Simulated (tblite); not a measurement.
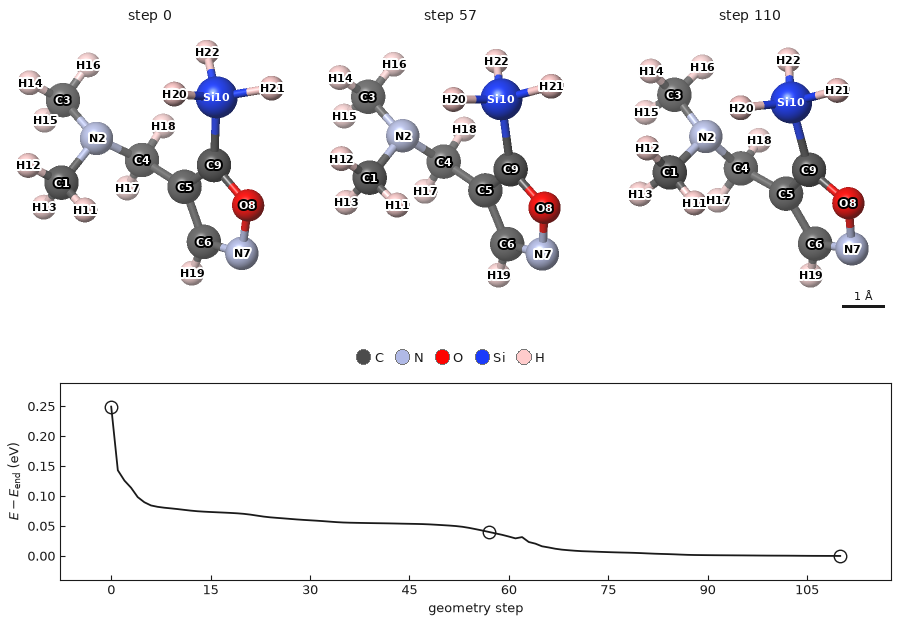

Frames of a relaxation of C$_{6}$H$_{12}$N$_{2}$OSi, marked on the history of the run. A ball-and-stick model, seen at a tilt.

The calculation used GFN2-xTB geometry optimisation, gas phase in tblite. 

**What happens along the run?**

After 110 geometry steps the energy has fallen by 0.249 eV. The atom that moves furthest after the best rigid fit is H20 (0.98 Å). Largest moves by element: H 0.98 Å, Si 0.64 Å, C 0.41 Å, N 0.31 Å, O 0.11 Å. Some distances before and after: N2–C3 1.482 → 1.448 Å, Si10–H20 1.489 → 1.460 Å, N7–O8 1.384 → 1.355 Å, O8–C9 1.367 → 1.338 Å. Among the angles between lasting bonds that change: C5–C9–Si10 135.4° → 128.8°, O8–C9–Si10 116.6° → 122.7°, C9–Si10–H21 110.9° → 105.4°. Among other motions, torsion angles change about C4–C5 by about 25°. From step 0 to 57: H20 moves most (0.60 Å), energy −0.209 eV. From step 57 to 110: H20 moves most (0.40 Å), energy −0.040 eV.

| step | E − E(0), eV |
| --- | --- |
| 0 | 0.0000 |
| 1 | -0.1063 |
| 2 | -0.1235 |
| 3 | -0.1355 |
| 4 | -0.1511 |
| 5 | -0.1597 |
| 6 | -0.1650 |
| 7 | -0.1673 |
| 8 | -0.1688 |
| 9 | -0.1699 |
| 10 | -0.1711 |
| 15 | -0.1760 |
| 21 | -0.1803 |
| 26 | -0.1866 |
| 31 | -0.1905 |
| 36 | -0.1938 |
| 42 | -0.1950 |
| 47 | -0.1962 |
| 52 | -0.1995 |
| 57 | -0.2093 |
| 63 | -0.2261 |
| 68 | -0.2389 |
| 73 | -0.2422 |
| 78 | -0.2439 |
| 84 | -0.2463 |
| 89 | -0.2479 |
| 94 | -0.2484 |
| 99 | -0.2488 |
| 105 | -0.2492 |
| 110 | -0.2494 |

Time and hardware: the GFN2-xTB geometry optimisation behind this (22 atoms in its input) took 1 s on one thread of Arm Neoverse V1, with a peak memory of 0.17 GiB. The host was shared with other jobs.
